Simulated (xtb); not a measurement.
Run report: Al$_{2}$NHF$_{4}$, energy and gradient calculation

Al$_{2}$NHF$_{4}$ ([(F)2Al]2NH), computed with GFN-FF (xtb 6.7.1).

The geometry comes from this level: GFN2-xTB.

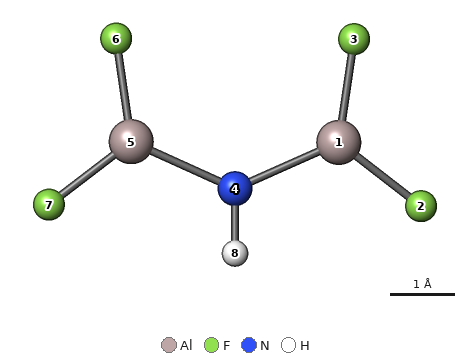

Fig. 1: The input geometry (ball-and-stick view, seen on its broad side; atoms are numbered from 1 in the order of the input). Sticks mark near contacts. Bond lengths as drawn: Al–F 1.64 Å, Al–N 1.79 Å and H–N 1.02 Å.

### Input (coord)
```
$coord
      0.772746806882     -1.336414315335     -2.689496015090  al
     -0.234552806589     -1.305347217846     -5.621273816618  f
      3.253409187939     -3.036147375391     -1.966335621718  f
     -0.890722408842      0.498906594162     -0.384899417064  n
     -0.303017584084      1.068318870035      2.897687142240  al
      2.187206811164     -0.061170434654      4.344499257776  f
     -2.339707709422      2.778842266262      4.491293183137  f
     -2.445362297049      1.393011612768     -1.071493609924  h
$end
```

Command:
```bash
xtb coord --gff --grad -u 0 > run.log 2> xtb.err
```

### The program's output
```
* xtb version 6.7.1
   ID    Z sym.   atoms
    1   13 al     1, 5
    2    9 f      2, 3, 6, 7
    3    7 n      4
    4    1 h      8

           -------------------------------------------------
          |                Calculation Setup                |
           -------------------------------------------------

          program call               : xtb coord --gff --grad -u 0
          coordinate file            : coord
          omp threads                :                     1

molecular fragmentation (1/2 indicates fragments):
11111121
# atoms in fragment 1/2:     7     1
 fragment masses (1/2) :      125.97       19.00
CMA distance (Bohr)    :   6.805
constraining FC (au)   :  0.0500

          ==================== Thresholds ====================
          CN  :   150.00000
          rep :   500.00000
          disp:  2500.00000
          HB1 :   250.00000
          HB2 :   450.00000

          Pauling EN used:
          Z : 1  EN :  2.20
          Z : 7  EN :  3.04
          Z : 9  EN :  3.98
          Z :13  EN :  1.61
          electric field strengths (au): 0.000

           -------------------------------------------------
          |           Force Field Initialization            |
           -------------------------------------------------

          distances ...
          ----------------------------------------
          generating topology and atomic info file ...
          pair mat ...
          computing topology distances matrix with Floyd-Warshall algo ...
          making topology EEQ charges ...
          #fragments for EEQ constrain: 1
          ----------------------------------------
          generating topology and atomic info file ...
          pair mat ...
          computing topology distances matrix with Floyd-Warshall algo ...
          making topology EEQ charges ...
          #fragments for EEQ constrain: 1
          rings ...
          # BATM   24
          # H in HB   1

  atom   neighbors  erfCN metchar sp-hybrid imet pi  qest     coordinates
    1  al      3    2.94   0.17         2    1    0   0.390    0.772747   -1.336414   -2.689496
    2  f       1    0.98   0.00         0    0    0  -0.194   -0.234553   -1.305347   -5.621274
    3  f       1    0.98   0.00         0    0    0  -0.194    3.253409   -3.036147   -1.966336
    4  n       3    2.79   0.00         2    0    0  -0.192   -0.890722    0.498907   -0.384899
    5  al      3    2.94   0.17         2    1    0   0.390   -0.303018    1.068319    2.897687
    6  f       1    0.98   0.00         0    0    0  -0.194    2.187207   -0.061170    4.344499
    7  f       1    0.98   0.00         0    0    0  -0.194   -2.339708    2.778842    4.491293
    8  h       1    0.99   0.01         0    0    0   0.187   -2.445362    1.393012   -1.071494

          #atoms :   8
          #bonds :   7
          #angl  :   9
          #tors  :   9
          #nmol  :   1
          #optfrag :   1
           -------------------------------------------------
          |                   G F N - F F                   |
          |          A general generic force-field          |
          |                  Version 1.0.3                  |
           -------------------------------------------------
          Number of HB bonds (bound hydrogen)     36
          Number of HB bonds (unbound hydrogen)   24
          Number of XB bonds                      0

 E+G (total)                   0 d,  0 h,  0 min,  0.000 sec
 distance/D3 list               ...        0 min,  0.000 sec (  0.980%)
 non bonded repulsion           ...        0 min,  0.000 sec ( 15.720%)
 dCN                            ...        0 min,  0.000 sec (  3.731%)
 EEQ energy and q               ...        0 min,  0.000 sec (  9.292%)
 D3                             ...        0 min,  0.000 sec ( 10.712%)
 EEQ gradient                   ...        0 min,  0.000 sec (  5.229%)
 bonds                          ...        0 min,  0.000 sec (  8.208%)
 bend and torsion               ...        0 min,  0.000 sec ( 10.709%)
 bonded ATM                     ...        0 min,  0.000 sec (  5.403%)
 HB/XB (incl list setup)        ...        0 min,  0.000 sec ( 23.272%)

         :::::::::::::::::::::::::::::::::::::::::::::::::::::
         ::                     SUMMARY                     ::
         :::::::::::::::::::::::::::::::::::::::::::::::::::::
         :: total energy              -0.812786866359 Eh    ::
         :: gradient norm              0.050604589378 Eh/a0 ::
         ::.................................................::
         :: bond energy               -0.742531862101 Eh    ::
         :: angle energy               0.000223786226 Eh    ::
         :: torsion energy             0.008283900753 Eh    ::
         :: repulsion energy           0.057350968864 Eh    ::
         :: electrostat energy        -0.133195813829 Eh    ::
         :: dispersion energy         -0.002867857999 Eh    ::
         :: HB energy                 -0.000020719194 Eh    ::
         :: XB energy                  0.000000000000 Eh    ::
         :: bonded atm energy         -0.000029269079 Eh    ::
         :: external energy            0.000000000000 Eh    ::
         :: add. restraining           0.000000000000 Eh    ::
         :: total charge              -0.000000000000 e     ::
         :::::::::::::::::::::::::::::::::::::::::::::::::::::

           -------------------------------------------------
          |                Property Printout                |
           -------------------------------------------------

molecular dipole:
                 x           y           z       tot (Debye)
 q only:       -0.693       0.395      -0.302       2.168

           -------------------------------------------------
          | TOTAL ENERGY               -0.812786866359 Eh   |
          | GRADIENT NORM               0.050604589378 Eh/α |
           -------------------------------------------------
########################################################################
[WARNING] Runtime exception occurred
-1- gfnff_setup: Could not read topology file.
########################################################################

------------------------------------------------------------------------
------------------------------------------------------------------------
 total:
 *  cpu-time:     0 d,  0 h,  0 min,  0.002 sec
 * ratio c/w:     1.000 speedup
 SCF:
 *  cpu-time:     0 d,  0 h,  0 min,  0.000 sec
 * ratio c/w:     0.996 speedup
```

### Standard error
```
normal termination of xtb
```

### Key numbers

| quantity | value |
| --- | --- |
| outcome | converged |
| total energy | −0.812787 hartree |
| dispersion energy | −0.002868 hartree |
| largest force | 1.267 eV/Å |
| dipole moment | 2.17 D |
| hardware | 1 thread of Intel Xeon @ 2.90GHz (Ice Lake), 64 GiB of memory available, shared host |
| peak memory | 0.071 GiB |
